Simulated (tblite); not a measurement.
# C₄H₆S₂Si: molecular dynamics (part 1 of 2)

The run: molecular dynamics of C₄H₆S₂Si, SMILES [SiH3]Sc1cccs1. Method and program: GFN2-xTB Langevin dynamics, gas phase (tblite 0.8.0).

It belongs to a series of runs on one base structure; here: H on C replaced by SSiH3.

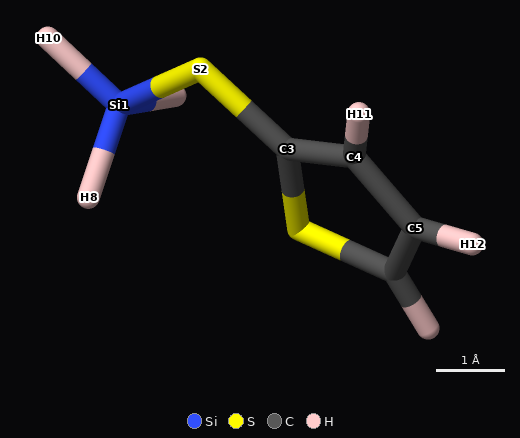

The structure as given in the input (stick view, seen at a tilt; atoms are numbered from 1 in the order of the input). Bond lengths as drawn: C–C 1.36 to 1.41 Å, C–H 1.07 to 1.08 Å, C–S 1.72 to 1.75 Å, H–Si 1.45 to 1.46 Å and S–Si 2.16 Å.

### Input file
```
{"job": {"kind": "md", "xc": "GFN2-xTB", "basis": "xTB", "temperature": 200, "steps": 2000, "every": 50}, "charge": 0, "multiplicity": 1}
Si     2.661700     1.014100    -0.045600
S      1.421270    -0.317499     1.113551
C     -0.075535    -0.340076     0.211274
C     -1.207959    -1.000612     0.585087
C     -2.261357    -0.847043    -0.342481
C     -1.923548    -0.077313    -1.405589
S     -0.296506     0.483958    -1.302626
H      1.988392     2.304523    -0.104202
H      2.837795     0.425090    -1.366624
H      3.872930     1.018101     0.755579
H     -1.273516    -1.571457     1.492720
H     -3.230836    -1.295152    -0.218192
H     -2.517219     0.203866    -2.251871
```

The first line tells a small driver script what to run in tblite; the rest is the geometry in Å.

Machine: 1 CPU thread, shared host.

Launched with:
```bash
OMP_NUM_THREADS=1 python <driver script> task.json out
```

### Output
```
t/fs     T/K      E/eV
    0.0   166.7   -540.10475
   25.0   122.4   -539.88195
   50.0    95.2   -539.84468
   75.0   152.0   -539.91047
  100.0   162.6   -539.89876
  125.0   212.3   -539.82319
  150.0    95.7   -539.63181
  175.0   238.7   -539.76334
  200.0   241.0   -539.80861
  225.0   207.0   -539.70599
  250.0   220.5   -539.77441
  275.0   216.1   -539.84295
  300.0   237.0   -539.82787
  325.0   167.0   -539.80738
  350.0   206.2   -539.91718
  375.0   265.7   -539.87527
  400.0   223.6   -539.78449
  425.0   232.1   -539.80116
  450.0   245.4   -539.76741
  475.0   209.7   -539.74232
  500.0   174.7   -539.77561
  525.0   225.7   -539.79701
  550.0   203.9   -539.82049
  575.0   163.6   -539.75504
  600.0   156.6   -539.87017
  625.0   206.9   -539.89781
  650.0   180.2   -539.83958
  675.0   234.0   -539.90651
  700.0   153.0   -539.85639
  725.0   181.7   -539.88340
  750.0   135.9   -539.85264
  775.0   159.5   -539.85059
  800.0   194.9   -539.89053
  825.0   144.3   -539.81652
  850.0   129.0   -539.87062
  875.0   178.8   -539.81503
  900.0   181.8   -539.84288
  925.0   204.3   -539.79047
  950.0   201.2   -539.80496
  975.0   178.9   -539.87803
 1000.0   173.2   -539.84863
```

### Trajectory as extended XYZ (Å, eV, eV/Å), 35 of the 41 frames kept, from step=0 to step=40
```
13
Properties=species:S:1:pos:R:3:forces:R:3 step=0 time_fs=0.0 energy=-540.10475 temperature=166.7
Si    2.6617    1.0141   -0.0456    0.0038  -0.0045  -0.0054
S     1.4213   -0.3175    1.1136   -0.0008   0.0008   0.0013
C    -0.0755   -0.3401    0.2113   -0.0039  -0.0022  -0.0006
C    -1.2080   -1.0006    0.5851    0.0019   0.0024  -0.0026
C    -2.2614   -0.8470   -0.3425    0.0080  -0.0028  -0.0005
C    -1.9235   -0.0773   -1.4056   -0.0019   0.0020  -0.0027
S    -0.2965    0.4840   -1.3026   -0.0036  -0.0025   0.0001
H     1.9884    2.3045   -0.1042    0.0029   0.0005   0.0024
H     2.8378    0.4251   -1.3666   -0.0009   0.0008   0.0051
H     3.8729    1.0181    0.7556   -0.0066   0.0024  -0.0012
H    -1.2735   -1.5715    1.4927   -0.0037   0.0010  -0.0041
H    -3.2308   -1.2952   -0.2182    0.0040   0.0004   0.0069
H    -2.5172    0.2039   -2.2519    0.0008   0.0017   0.0012
13
Properties=species:S:1:pos:R:3:forces:R:3 step=1 time_fs=25.0 energy=-539.88195 temperature=122.4
Si    2.6891    1.0154   -0.0412   -0.4654   0.8793   2.3647
S     1.4386   -0.3430    1.0998   -0.5127   0.1468  -0.4837
C    -0.1243   -0.2664    0.2453    0.6908  -0.0619  -0.3942
C    -1.2387   -0.9525    0.6213    0.3517   0.4871   0.4533
C    -2.2936   -0.8213   -0.3022   -0.0812  -0.1307  -0.6912
C    -1.9553   -0.1443   -1.4540   -0.3183  -0.1210   0.9066
S    -0.3349    0.4744   -1.3269   -0.2083  -0.2332   0.0528
H     1.9292    2.2726    0.0333    0.2013  -0.1122  -0.0547
H     2.9004    0.6220   -1.3414    0.2737  -0.7509  -1.9908
H     3.8906    1.0052    0.7984   -0.1810   0.0061  -0.1523
H    -1.2211   -1.3997    1.6079   -0.4390  -0.1605  -0.3838
H    -3.2476   -1.3047   -0.1366    0.1159   0.1851  -0.1471
H    -2.6043    0.1048   -2.2970    0.5727  -0.1339   0.5203
13
Properties=species:S:1:pos:R:3:forces:R:3 step=2 time_fs=50.0 energy=-539.84468 temperature=95.2
Si    2.6634    1.0395    0.0406    0.1191  -0.3094  -1.5986
S     1.3909   -0.3089    1.0628   -0.2613  -0.4087   0.6979
C    -0.1361   -0.3054    0.2332    0.2481   1.2540  -0.9811
C    -1.3160   -0.7896    0.6876    0.9658  -0.7955   0.7506
C    -2.3239   -0.8155   -0.2653   -0.6420   0.4531  -0.9926
C    -1.9457   -0.1328   -1.4039   -1.0375  -0.9292   0.7935
S    -0.3654    0.4642   -1.3445    0.7468  -0.3187   0.4329
H     2.0083    2.3233   -0.0620   -0.0501   0.2105   0.0705
H     2.8436    0.4490   -1.3535   -0.0636   0.4160   0.8511
H     3.8596    0.9406    0.8249    0.2548   0.0471   0.2286
H    -1.2676   -1.2342    1.6595   -0.5493  -0.2679   0.2184
H    -3.2853   -1.3184   -0.1320    0.4854   0.4304  -0.0959
H    -2.5184   -0.0508   -2.2926   -0.2161   0.2185  -0.3754
13
Properties=species:S:1:pos:R:3:forces:R:3 step=4 time_fs=100.0 energy=-539.89876 temperature=162.6
Si    2.6541    1.0779    0.0758    0.1595   0.0532   1.6958
S     1.3350   -0.3151    1.1258   -0.3545   0.2373  -0.3424
C    -0.1850   -0.3113    0.2273    0.6058   0.2272  -0.8589
C    -1.3769   -0.8325    0.6227    0.6196   0.3460   0.7293
C    -2.3940   -0.6057   -0.3101   -1.2841  -0.4532   0.0072
C    -1.9860    0.0303   -1.4292   -0.5794  -0.2781  -0.9187
S    -0.3050    0.3241   -1.4230    0.4565   0.1420   0.5954
H     2.1062    2.4100   -0.1127   -0.1757  -0.0123   0.0726
H     2.9828    0.4610   -1.1457    0.2889  -0.4755  -0.9871
H     3.7225    1.0417    1.1278   -0.4391   0.0829  -0.6132
H    -1.4195   -1.2461    1.6166   -0.4504  -0.1181  -0.1458
H    -3.4425   -0.9079   -0.2021    0.6255   0.1064   0.1751
H    -2.5913    0.1851   -2.3294    0.5274   0.1423   0.5906
13
Properties=species:S:1:pos:R:3:forces:R:3 step=5 time_fs=125.0 energy=-539.82319 temperature=212.3
Si    2.7013    1.0523    0.1854   -0.1834  -0.0179  -0.1965
S     1.2953   -0.3221    1.1034    0.3155  -0.4547   0.5385
C    -0.1960   -0.3183    0.1924    0.5371   0.3500   0.0672
C    -1.4156   -0.7152    0.6275    0.3122  -0.6675   0.6743
C    -2.4074   -0.5716   -0.3506   -1.5143  -0.7034   0.8039
C    -1.9963    0.0271   -1.4673    0.8875   0.4739  -1.2126
S    -0.2882    0.2597   -1.4127    0.4375   0.7306  -0.7158
H     1.8058    2.1633   -0.0179    0.0132   0.5225   0.0659
H     3.0403    0.5520   -1.1271    0.1308  -0.2406  -0.2461
H     3.9134    1.2184    0.9921   -0.4681  -0.1289   0.0674
H    -1.5208   -1.1694    1.6005   -0.2509   0.1080  -0.1225
H    -3.4073   -0.9699   -0.2053    0.1301   0.3837   0.0277
H    -2.4402    0.3806   -2.3814   -0.3472  -0.3557   0.2486
13
Properties=species:S:1:pos:R:3:forces:R:3 step=6 time_fs=150.0 energy=-539.63181 temperature=95.7
Si    2.6564    1.0635    0.2216    0.8137  -0.3851  -0.1518
S     1.3083   -0.3573    1.1121   -0.6715  -0.1152  -0.1965
C    -0.2050   -0.2941    0.2030    0.2518  -0.0856   0.0779
C    -1.4443   -0.6946    0.6467    1.7226   0.7540   0.2047
C    -2.4318   -0.4865   -0.3008    0.0049  -0.1367  -0.4610
C    -1.9744   -0.1397   -1.5096    1.5638   1.0699  -0.4458
S    -0.2389    0.2661   -1.4644   -1.0599  -0.9957   0.7904
H     2.0738    2.4027    0.1679   -0.1077  -0.2276  -0.3046
H     3.3387    0.4570   -1.0209   -0.7015   0.5958   0.9422
H     3.4933    1.0370    1.4312    0.1920   0.0616  -0.3580
H    -1.6639   -1.0083    1.6370    0.1710  -0.1780   0.4380
H    -3.4212   -0.5636    0.0163   -1.4374  -0.3993  -0.1712
H    -2.3910    0.1099   -2.4451   -0.7419   0.0416  -0.3644
13
Properties=species:S:1:pos:R:3:forces:R:3 step=7 time_fs=175.0 energy=-539.76334 temperature=238.7
Si    2.5918    1.0545    0.2446   -1.0134   0.5426  -1.1177
S     1.2637   -0.3767    1.1116    0.7668  -0.2464   0.7636
C    -0.1629   -0.2161    0.1787   -0.7903  -0.1917   0.8209
C    -1.4035   -0.5553    0.6678    1.3467  -0.4475   0.8345
C    -2.3703   -0.5463   -0.2941   -2.5446  -0.2463  -0.6956
C    -1.9413   -0.0682   -1.4904   -0.3108  -0.2826  -0.3466
S    -0.2735    0.2182   -1.4502    1.0330   0.6027  -1.0618
H     1.6733    2.1783   -0.0848    0.4318  -0.0611   0.4924
H     2.8779    0.6023   -1.1033    0.2955  -0.2793  -0.1895
H     3.7403    1.1132    1.0777    0.3495   0.1010   0.4799
H    -1.5657   -0.9153    1.6584    0.0799   0.0039   0.3536
H    -3.3916   -0.9120   -0.0620    0.7456   0.5456  -0.4391
H    -2.3942    0.0552   -2.4514   -0.3898  -0.0409   0.1054
13
Properties=species:S:1:pos:R:3:forces:R:3 step=8 time_fs=200.0 energy=-539.80861 temperature=241.0
Si    2.4727    1.1084    0.1951    0.0895   0.3735   1.3306
S     1.3004   -0.4100    1.1935   -0.6231   0.3736  -0.6146
C    -0.2071   -0.2534    0.2418    0.7047  -0.2345   0.1444
C    -1.4410   -0.5895    0.7255    0.4996   0.1701   0.2007
C    -2.4214   -0.5009   -0.2530    0.2152   0.5083  -2.0905
C    -1.9407   -0.1192   -1.4903    0.0955   0.0543   1.0109
S    -0.2115    0.1561   -1.4892   -1.1105  -0.4365   1.1328
H     1.8015    2.3830    0.2585   -0.5314   0.1726  -0.3009
H     2.8874    0.6204   -1.0587    0.2200  -0.3337  -0.9647
H     3.5451    1.3744    1.1381    0.2562  -0.3435   0.0563
H    -1.6764   -0.8087    1.7530    0.3253  -0.1026  -0.0501
H    -3.4610   -0.7104   -0.1864   -0.4174  -0.1050   0.4747
H    -2.5746    0.1349   -2.3128    0.2763  -0.0965  -0.3295
13
Properties=species:S:1:pos:R:3:forces:R:3 step=9 time_fs=225.0 energy=-539.70599 temperature=207.0
Si    2.3692    1.1654    0.1713   -0.2893  -0.6639  -1.3718
S     1.2646   -0.3585    1.2357    0.2173  -0.0241  -0.0324
C    -0.1688   -0.3900    0.2586    0.3051   0.3372  -0.6433
C    -1.4091   -0.6345    0.7092   -1.5074   0.1032   1.0163
C    -2.4293   -0.4663   -0.2463    0.8659   0.2499  -2.0914
C    -1.9324   -0.1596   -1.5080   -0.4136  -0.5084   0.9003
S    -0.2245    0.0175   -1.4270    0.4054  -0.0947  -0.7616
H     1.3638    2.2040   -0.1114    0.3900  -0.0083   0.2664
H     2.7299    0.5621   -1.2020   -0.1274   0.4473   1.0394
H     3.4904    1.2494    1.0668    0.2004   0.2826   0.1124
H    -1.5745   -0.8441    1.7551   -0.1504  -0.0846  -0.1034
H    -3.4863   -0.4938   -0.2394   -0.6035  -0.4216   0.9513
H    -2.5090   -0.1867   -2.4440    0.7075   0.3853   0.7177
13
Properties=species:S:1:pos:R:3:forces:R:3 step=11 time_fs=275.0 energy=-539.84295 temperature=216.1
Si    2.3296    1.1639    0.1427   -0.5281  -0.3370   1.8342
S     1.1776   -0.3048    1.3231   -0.1698   0.2980  -0.2209
C    -0.2866   -0.3649    0.3562    0.7618  -0.3680   0.0897
C    -1.5473   -0.6887    0.7484   -0.0009   0.6291  -0.0129
C    -2.4623   -0.5708   -0.3177    0.3948  -0.1375  -0.9190
C    -1.8799   -0.2764   -1.5221    0.5416  -0.4188   0.8088
S    -0.1618   -0.1570   -1.3578   -0.2125   0.2098   0.0272
H     1.3582    2.1333   -0.2707   -0.1388   0.5063   0.0050
H     2.8236    0.4218   -0.9271    0.6726  -0.7328  -1.3149
H     3.3105    1.3654    1.2030    0.0241   0.3321  -0.1974
H    -1.7969   -0.8643    1.7788   -0.0907  -0.0427  -0.0749
H    -3.5038   -0.7404   -0.2265   -0.5929  -0.0542   0.1333
H    -2.1947   -0.2487   -2.5341   -0.6609   0.1157  -0.1582
13
Properties=species:S:1:pos:R:3:forces:R:3 step=12 time_fs=300.0 energy=-539.82787 temperature=237.0
Si    2.3489    1.0863    0.2084    0.2565   0.6098  -1.0570
S     1.1474   -0.2616    1.3271   -0.7081  -0.3864   0.2567
C    -0.3235   -0.4003    0.3261   -0.4176   0.1991   1.6180
C    -1.6335   -0.5999    0.7735    2.0140   0.1050  -0.8331
C    -2.4765   -0.6725   -0.3338   -1.4787   0.2987  -0.0108
C    -1.9070   -0.3912   -1.5302   -0.4899   0.0435  -1.3296
S    -0.2182   -0.1761   -1.3528    0.1602  -0.0207  -0.7477
H     1.4080    2.0686   -0.3672    0.1851  -0.2057   0.1229
H     3.0323    0.3545   -0.8959   -0.2324   0.2014   0.4766
H     3.2671    1.8107    1.0777   -0.0865  -0.3111   0.1201
H    -1.9474   -0.6415    1.7905    0.1137  -0.2293   0.2086
H    -3.5397   -0.8371   -0.1908    0.1752   0.0299  -0.2323
H    -2.3581   -0.2693   -2.5503    0.5084  -0.3342   1.4074
13
Properties=species:S:1:pos:R:3:forces:R:3 step=13 time_fs=325.0 energy=-539.80738 temperature=167.0
Si    2.3974    1.0834    0.2746    0.4104  -0.6306  -0.7198
S     1.0784   -0.2487    1.3471    0.0207   0.0931   0.0692
C    -0.3258   -0.2572    0.3427   -1.8013  -0.7706   0.2406
C    -1.6247   -0.5582    0.7776    1.6379   0.1035  -0.0807
C    -2.5409   -0.6630   -0.2772    0.0182  -0.4221   0.8124
C    -1.9733   -0.5185   -1.4825    0.5801   0.2627   0.0639
S    -0.2707   -0.1946   -1.3985   -0.4508   0.0645   0.1699
H     1.5596    2.0849   -0.4293    0.3930  -0.3700   0.2756
H     3.2985    0.2091   -0.6258   -0.7961   0.7655   0.5598
H     3.1096    1.4519    1.4738    0.3001   0.3799   0.0234
H    -1.8741   -0.8109    1.7941    0.1640   0.3400   0.0090
H    -3.5531   -0.9584   -0.0844   -0.2171   0.1590  -0.2082
H    -2.4913   -0.5619   -2.3855   -0.2591   0.0252  -1.2152
13
Properties=species:S:1:pos:R:3:forces:R:3 step=14 time_fs=350.0 energy=-539.91718 temperature=206.2
Si    2.4432    1.0835    0.3298   -0.4578   0.2334   0.3106
S     1.0282   -0.2094    1.3603    0.8287   0.3491   0.2321
C    -0.3336   -0.2169    0.3019   -0.7977  -0.5068   0.1433
C    -1.5810   -0.5131    0.7920   -0.0044   0.4353   0.3459
C    -2.5453   -0.6603   -0.2076   -0.7355  -0.2514  -0.1651
C    -2.0188   -0.5653   -1.4487   -0.5139   0.0373  -0.6826
S    -0.3324   -0.2283   -1.4414    0.0262  -0.0394   0.1314
H     1.6297    2.0350   -0.3820   -0.2883   0.3310  -0.1145
H     3.0775    0.2719   -0.6482    0.5253  -0.5377  -0.4579
H     3.3032    1.7629    1.2784   -0.0225  -0.1907   0.1620
H    -1.8546   -0.5298    1.8348    0.3494  -0.0481  -0.0266
H    -3.6094   -0.8479   -0.0336    0.6205   0.0706  -0.0099
H    -2.5907   -0.6561   -2.3651    0.4699   0.1174   0.1314
13
Properties=species:S:1:pos:R:3:forces:R:3 step=15 time_fs=375.0 energy=-539.87527 temperature=265.7
Si    2.4566    1.0491    0.3548    0.0434   0.2770  -0.1955
S     1.0925   -0.1681    1.4062   -1.4519  -0.5806  -0.5318
C    -0.3593   -0.3568    0.3226    1.2538   0.5341   0.3437
C    -1.5922   -0.4909    0.8475   -0.8442  -0.2965  -1.1225
C    -2.5922   -0.6736   -0.1640    0.6170   0.3034   0.1356
C    -2.0863   -0.5608   -1.4234   -0.8047  -0.4542  -0.3608
S    -0.3957   -0.2975   -1.4295    0.5247  -0.1172   0.4542
H     1.7218    2.0813   -0.3437   -0.0508   0.0247  -0.1680
H     3.3042    0.1839   -0.4169    0.1790  -0.1757  -0.4307
H     3.1626    1.5477    1.4921    0.3993   0.3333   0.4151
H    -1.7829   -0.4655    1.8849   -0.1510  -0.1245   0.6378
H    -3.6224   -0.8474    0.0708   -0.1316  -0.0072  -0.0555
H    -2.5987   -0.7229   -2.3880    0.4170   0.2833   0.8783
13
Properties=species:S:1:pos:R:3:forces:R:3 step=16 time_fs=400.0 energy=-539.78449 temperature=223.6
Si    2.5501    1.0411    0.3686   -0.3651  -0.8660   0.0891
S     0.9933   -0.1718    1.4125    0.5903   0.1497  -0.2132
C    -0.4083   -0.4164    0.3907    1.0578   0.3527  -0.3079
C    -1.6360   -0.6187    0.8767   -1.9433  -0.1657   0.5573
C    -2.6581   -0.6257   -0.1511    1.1181  -0.4120   1.1765
C    -2.1298   -0.5847   -1.3880    0.7221   0.5017   1.0716
S    -0.4240   -0.3443   -1.3413    0.5367  -0.0202  -0.2747
H     1.8020    2.0869   -0.3365    0.2005  -0.0681   0.1696
H     3.2091    0.1109   -0.6226   -0.2734   0.5687   0.6092
H     3.3101    1.3905    1.6002   -0.2475  -0.0766  -0.6784
H    -1.8077   -0.7541    1.9577   -0.0747   0.2290  -0.8788
H    -3.6887   -0.6913    0.0891   -0.4968  -0.1400   0.0040
H    -2.5778   -0.4531   -2.3094   -0.8247  -0.0532  -1.3242
13
Properties=species:S:1:pos:R:3:forces:R:3 step=18 time_fs=450.0 energy=-539.76741 temperature=245.4
Si    2.4797    0.8240    0.4002   -0.6903   0.9051   0.2676
S     1.0170   -0.2279    1.4913   -1.0133  -0.6968   0.2346
C    -0.4461   -0.4175    0.5062    1.5140   0.1930   0.1280
C    -1.6722   -0.7131    0.9563   -0.6946   0.3754  -0.9935
C    -2.6164   -0.6799   -0.0777   -1.0991  -0.4307  -0.4496
C    -2.1161   -0.4705   -1.3291   -1.0931  -0.2368   0.4332
S    -0.4591   -0.2523   -1.2019    1.8648   0.4713  -0.9487
H     1.8554    2.0455   -0.0668    0.0169   0.1385  -0.0746
H     3.0711    0.0703   -0.6113    0.5172  -0.8672  -1.2335
H     3.3406    0.9106    1.5205    0.7226   0.3137   0.6485
H    -1.9632   -0.8768    1.9317   -0.1940  -0.2245   1.6856
H    -3.6592   -0.8492    0.1292   -0.0885  -0.0192  -0.1220
H    -2.6250   -0.4617   -2.2860    0.2374   0.0783   0.4245
13
Properties=species:S:1:pos:R:3:forces:R:3 step=19 time_fs=475.0 energy=-539.74232 temperature=209.7
Si    2.5398    0.7726    0.4209   -1.1156  -1.1617  -0.6393
S     0.9804   -0.3269    1.5582   -0.1590   0.4177  -0.5918
C    -0.4584   -0.3874    0.4627    2.2104   0.4184   1.0715
C    -1.6806   -0.6587    0.9472   -0.4231  -0.2736   2.4233
C    -2.6486   -0.7173   -0.0366    0.4354   0.1752  -1.6264
C    -2.0922   -0.5135   -1.2746   -0.1180   0.3570   0.5953
S    -0.3815   -0.1163   -1.2337   -1.2699  -0.6009   0.1051
H     1.9675    2.0084   -0.0302   -0.2834   0.4495  -0.1412
H     2.6373   -0.1735   -0.7237    0.3159   0.3988   0.3443
H     3.6540    1.0452    1.2632    0.4260  -0.1671   0.4427
H    -1.9024   -0.7987    2.0363    0.4311   0.1150  -1.2339
H    -3.6823   -0.8872    0.1365   -0.3958  -0.1639  -0.0260
H    -2.6520   -0.4592   -2.1675   -0.0540   0.0357  -0.7236
13
Properties=species:S:1:pos:R:3:forces:R:3 step=20 time_fs=500.0 energy=-539.77561 temperature=174.7
Si    2.5224    0.6774    0.4161    0.7003  -0.0297   0.3456
S     1.0054   -0.3751    1.5355    0.8642   0.0409   0.3558
C    -0.3693   -0.3203    0.5517   -1.7151  -0.1816  -1.3607
C    -1.6416   -0.6127    0.9413   -0.8054  -0.3217   0.1435
C    -2.5874   -0.7171   -0.1137   -0.9947  -0.0002   1.0156
C    -2.1044   -0.3817   -1.3128    0.0793  -0.2832  -0.8172
S    -0.4324   -0.1146   -1.2119    1.5862   0.4299   0.0211
H     1.9129    1.9656    0.0202    0.2503  -0.3229   0.2291
H     3.0764    0.0150   -0.7912   -0.3596   0.0670   0.3842
H     3.5116    0.5198    1.5531   -0.4534   0.4005  -0.7833
H    -1.9862   -0.7625    1.9494    0.3748  -0.0594   0.1312
H    -3.6311   -0.9960    0.0350    0.4189   0.1842   0.1131
H    -2.5691   -0.3987   -2.2854    0.0542   0.0761   0.2220
```

Timing: the tblite run behind this (13 atoms in its input) needed 51 s of wall time on one thread of Intel Xeon at 2.5 GHz, with a peak memory of 0.18 GiB. The machine was shared with other jobs.
